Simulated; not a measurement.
# Structure of CsH

CsH, hexagonal, space group P6₃/mmc (No. 194), a = 4.284 Å and c = 7.686 Å. This is the relaxed structure, by PBEsol.

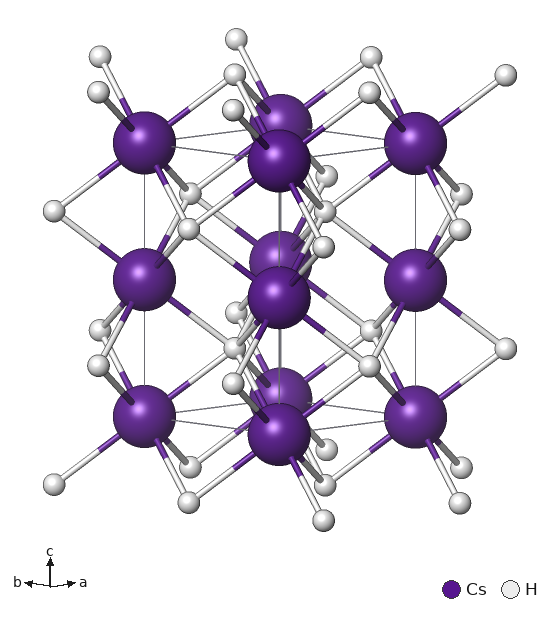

The frame is the conventional cell. Atoms beyond the cell are drawn where they complete the neighbours of those inside.

Each Cs has six H neighbours, 3.13 Å away, at the corners of an octahedron. The CsH₆ octahedra share faces, edges and corners with one another. Each H is bound to six Cs. The bonds link all atoms into one three-dimensional net.

The conventional cell holds 2 formula units in 122.1 Å³, which makes a density of 3.64 g/cm³. This arrangement was built for the calculation; it isn't taken from a measured crystal.

Measured cost: 4.3 s on 2 threads of Arm Neoverse V2, shared host (cell relaxation, PBEsol, CsH, 4 atoms, k-mesh 9×9×4, cutoff 420 eV).
